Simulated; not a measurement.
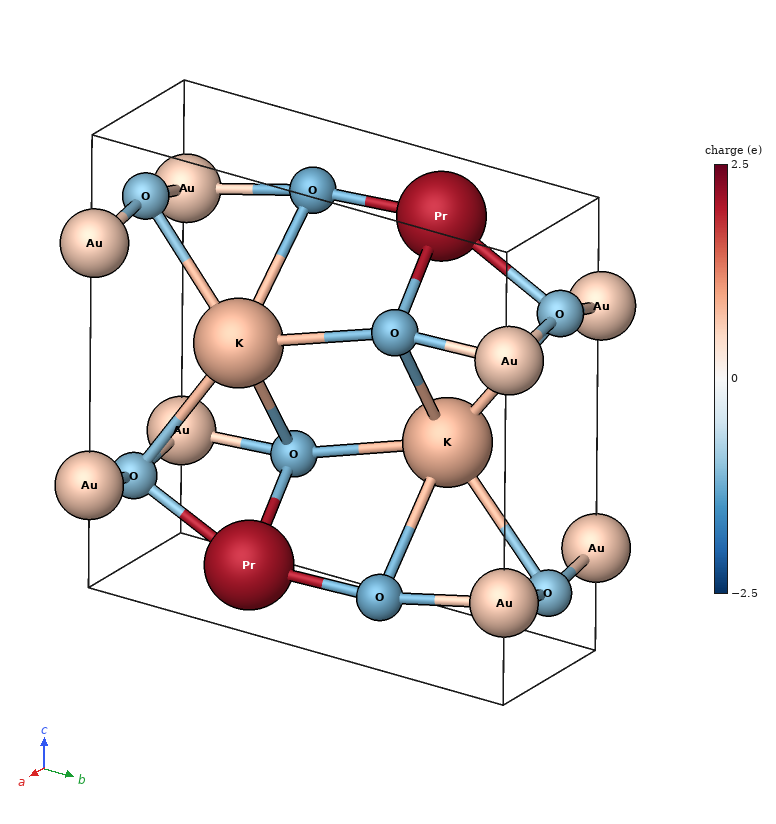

Ball-and-stick representation of a periodic structure, projected slightly off an axis. The cell (the run's own, in a reduced setting) is outlined; an atom on or near a face, edge or corner is repeated at each equivalent position. The atoms of this KPrAuO3 cell are coloured by their Bader charge.

Setup: DFT, PAW plane waves, PBE; wavefunction cutoff 420 eV, k-points about 0.33 Å⁻¹ apart, Fermi-Dirac smearing of 0.1 eV, no spin polarisation (a spin-restricted run, not always the ground state).

### Summarise the charge transfer.

Most positive: Pr; most negative: O. Charges: about K +0.8 e; Pr +2.0 e; Au +0.6 e; O -1.2 to -1.1 e.

Shown is a generated cell, made by substituting some atoms of a known structure, with the atoms shaken, as it stood before any relaxation. The program was used for an electronic-structure calculation on it.

At this level of theory the cell isn't at rest (forces up to 3.6 eV/Å), so its distances can differ from those at equilibrium, the more so the softer the solid.

The run behind this (12 atoms in its input) needed 2.9 min on one thread (processor not recorded). The program was a development build.
